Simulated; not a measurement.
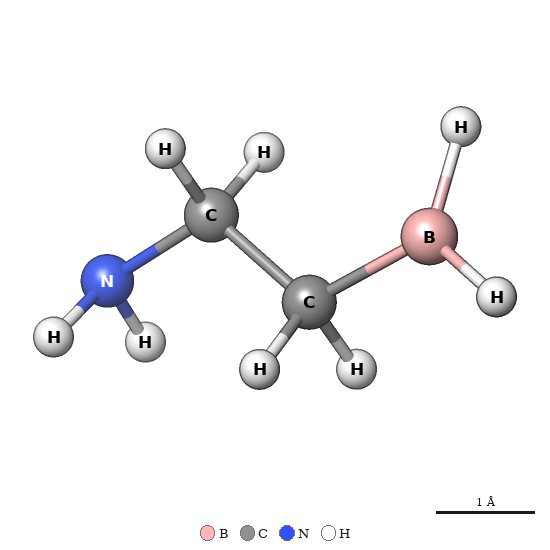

Starting geometry of the run.

Input:

```yaml
crystal:
  periodic: [false, false, false]
  atoms:
    - {symbol: B, position_ang: [-0.882580, 1.692845, -0.199931]}
    - {symbol: C, position_ang: [-0.559417, 0.177784, -0.248113]}
    - {symbol: C, position_ang: [0.817221, -0.281653, 0.224507]}
    - {symbol: N, position_ang: [1.039275, -1.715633, 0.296894]}
    - {symbol: H, position_ang: [-1.851554, 2.121842, -0.759010]}
    - {symbol: H, position_ang: [-0.209084, 2.454402, 0.437175]}
    - {symbol: H, position_ang: [-0.811478, -0.257319, -1.224295]}
    - {symbol: H, position_ang: [-1.336804, -0.240263, 0.423271]}
    - {symbol: H, position_ang: [1.017135, 0.142372, 1.213646]}
    - {symbol: H, position_ang: [1.583350, 0.137808, -0.435418]}
    - {symbol: H, position_ang: [0.905792, -2.140549, -0.613166]}
    - {symbol: H, position_ang: [0.365045, -2.146837, 0.918441]}
basis:
  gaussian: {orbitals: "6-31G*"}
magnetization: {spin_polarized: true, initial_magnetization: 0}
hamiltonian: {xc: {name: PBE}, dispersion: d4}
md: {timestep: 2 fs, n_steps: 20, ensemble: nvt_langevin, temperature: 300, initial_velocities: maxwell_boltzmann, friction: 0.01, seed: 578}
```

Command:

```sh
dft run in.yaml --threads 2 --pin off --events-out ev --progress --plain --max-ram 4352MiB
```

What the program printed (its end):

```
mean field -4363.13080591 eV, -160.3420996808 hartree, gradient 3.2e-5 eV, S^2 0.000000; 1 other end points of the search recorded, 0 dependent functions left out
the calculation of the forces begins
reference -4363.13083138 eV, -160.3421006169 hartree; 16, 16 occupied and 60, 60 virtual orbitals, 1015 factors
md step    20: t =    40.00 fs  T =   206.4 K  F+E_penalty+E_count = -4363.30411584 eV  E_kin = 0.320145 eV  (31 SCF iters, 5 dispersion substeps)
Total energy: -4363.30414132 eV, -160.3484696396 hartree
Atom 0 at    -0.851703     1.768745    -0.324463 Å, force    -1.016631    -0.158762     0.200143 eV/Å
Atom 1 at    -0.492565     0.285392    -0.157960 Å, force     0.613148    -0.292583    -1.483942 eV/Å
Atom 2 at     0.898108    -0.262170     0.257583 Å, force    -1.345101    -1.856452    -0.430333 eV/Å
Atom 3 at     0.893626    -1.781741     0.418085 Å, force     1.149021     1.507503     0.340725 eV/Å
Atom 4 at    -2.018518     1.953998    -0.647637 Å, force     0.356862     0.211039    -0.067186 eV/Å
Atom 5 at    -0.171041     2.678610    -0.033687 Å, force     0.570480     0.709302     0.028443 eV/Å
Atom 6 at    -0.915947    -0.174132    -1.112374 Å, force     0.558868    -0.045257     0.585260 eV/Å
Atom 7 at    -1.233699    -0.048411     0.560141 Å, force    -0.644820    -0.375974     0.713939 eV/Å
Atom 8 at     1.146360     0.205765     1.204362 Å, force     0.327490     0.059666     0.633196 eV/Å
Atom 9 at     1.702093    -0.009601    -0.452750 Å, force    -0.102103    -0.022893    -0.076578 eV/Å
Atom 10 at     0.920910    -2.246888    -0.485261 Å, force    -0.325336    -0.047980    -0.173392 eV/Å
Atom 11 at     0.142274    -2.156708     1.004195 Å, force    -0.141878     0.312391    -0.270274 eV/Å
Dipole moment:    -0.180815    -0.119964    -0.113591 e Å
```

The run converged.

The run behind this (12 atoms in its input) took 35 s of wall time on 2 threads of Arm Neoverse V2. The host was shared, so the time is rough. The program was a development build.
